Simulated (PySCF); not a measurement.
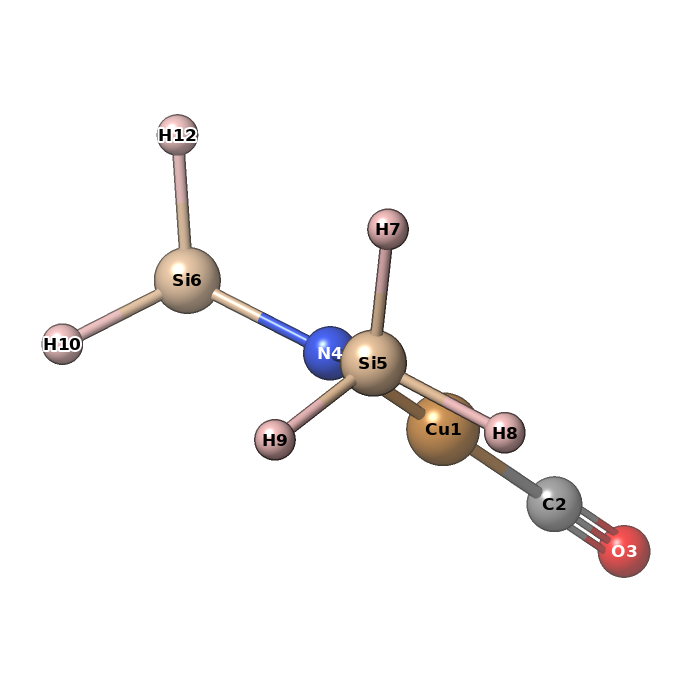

N4 lies behind Si5. The molecule seen a little off the Si5–N4 bond, Si5 in front. Depth is shown by fading: the farther an atom, the more it takes the colour of the background. The species is neutral and a spin singlet. Computed geometry: PBE0-D3(BJ)/def2-SVP optimisation. No frequency run is at hand to confirm it as a minimum.

**What is the torsion angle H7–Si5–N4–Cu1? The sign is positive where the front bond must turn clockwise to cover the back bond.**

121°, anticlinal.

Timing: the PBE0-D3(BJ)/def2-SVP geometry optimisation behind this (12 atoms in its input) needed 81 s of wall time on one thread of Arm Neoverse V1, with a peak memory of 0.54 GiB. The host was shared with other jobs.
